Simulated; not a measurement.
# Ligand exchange: C2H3BrO + Cd(CH3)(NH2) → C2H5NO + Cd(CH3)Br

Species: C2H3BrO (acetyl bromide) `CC(=O)Br`, singlet; Cd(CH3)(NH2), singlet; C2H5NO (acetamide) `CC(N)=O`, singlet; Cd(CH3)Br, singlet. The partners trade Br for NH2: C–Br and Cd–NH2 bonds give way to C–NH2 and Cd–Br.

Shapes, held fixed at every level: PBE0-D4/def2-TZVP. Flexible molecules stand in one conformer, not always the lowest. Programs: an electronic-structure code. Electronic energies: no zero-point or thermal term.

| level | kind | ΔE (kJ/mol) | less CCSD(T)/def2-TZVPP | core time (sum over the molecules) |
| --- | --- | --- | --- | --- |
| HF/def2-SVP | Hartree–Fock | -283.1 | -89.0 | – |
| HF/def2-TZVPP | Hartree–Fock | -261.9 | -67.8 | – |
| r2SCAN-D4/def2-TZVPP | meta-GGA | -199.5 | -5.4 | 31 s |
| B3LYP-D4/def2-TZVPP | global hybrid | -201.0 | -6.9 | 26 s |
| PBE0-D4/def2-TZVPP | global hybrid | -210.7 | -16.6 | 19 s |
| r2SCAN0-D4/def2-TZVPP | global hybrid | -218.3 | -24.2 | 32 s |
| wB97M-V/def2-TZVPP | range-separated hybrid | -209.8 | -15.7 | 64 s |
| CCSD(T)/def2-TZVPP | coupled cluster or CI | -194.1 | 0.0 | 9 min |

The highest level, CCSD(T)/def2-TZVPP, gives ΔE = -194.1 kJ/mol; the levels span -283.1 to -194.1. The column of differences is taken from that level and isn't an error. No measured value is set beside it here. For atoms past krypton def2 sets carry core potentials with scalar relativity. Relativity is left out for Br unless named. Correlated rows may include outer-core shells of Br, Cd, which these sets cover unevenly. Core time is wall time times threads, on shared x86 and Arm servers, and rough.

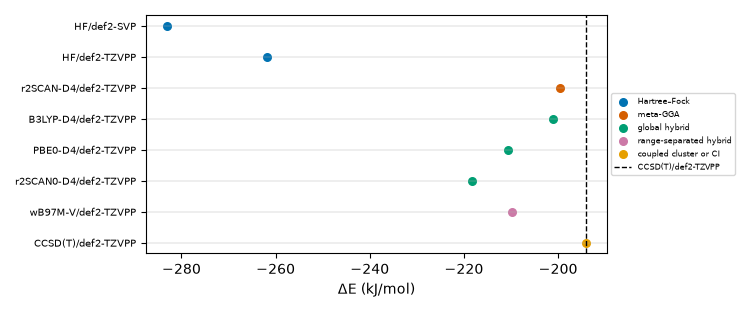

The values of the table, level by level.

Run times: 31 timed runs behind this (inputs of 6 to 9 atoms) took 1.1 to 54 s of wall time each (median 2.7 s), on 2 to 4 threads of Arm Neoverse V1 or Intel Xeon Platinum 8375C (where recorded). Of these: PBE0-D4/def2-TZVPP single point (4 runs), 1.1 to 1.5 s each; r2SCAN-D4/def2-TZVPP single point (4 runs), 1.7 to 2.8 s each; wB97M-V/def2-TZVPP single point (4 runs), 3.6 to 5.5 s each; PBE0-D4/def2-TZVP vibrational analysis (3 runs), 34 to 54 s each. This isn't a like-for-like benchmark. Some hosts were shared with other jobs. The program was a development build.
